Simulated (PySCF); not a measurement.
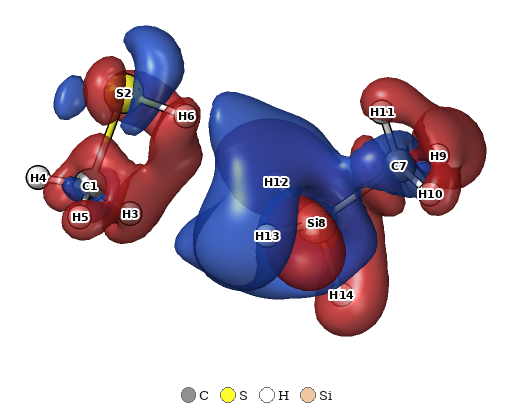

C₂H₁₀SSi, SMILES `CS.C[SiH3]`. Density of the complex less the densities of the two fragments at the same geometry, ±0.0004 e/Å³ (blue: gain, red: loss). Fragment A: H4CS (atoms 1–6); fragment B: SiH6C.

PySCF calculation, r2SCAN/6-31+G*, gas phase; geometry: GFN2-xTB. GFN2-xTB bond lengths at metals and heavier atoms can be off by up to 0.1 Å and shapes distorted, which carries into these values.

Q: How is the density rearranged on binding?

A: Hirshfeld charges show almost no net transfer (under 0.005 e). 0.03 e is displaced in all, which induces a dipole of 0.16 D.

Q: What is the interaction energy, and which contacts carry it?

A: The counterpoise-corrected interaction energy of the frozen fragments is −0.5 kcal/mol without dispersion correction and −1.2 kcal/mol with D3(BJ). The pair geometry is semi-empirical, not a minimum at this level. Contacts: H6···H13, H···H contact, 2.60 Å, ρ = 0.005 a.u.; H3···H12, H···H contact, 2.73 Å, ρ = 0.003 a.u. The pose is a local one from a semi-empirical search, not shown to be the most stable.

The PySCF run behind this (14 atoms in its input) took 77 s (wall time) on one thread of Arm Neoverse V1. The host was shared with other jobs, which can slow a run.
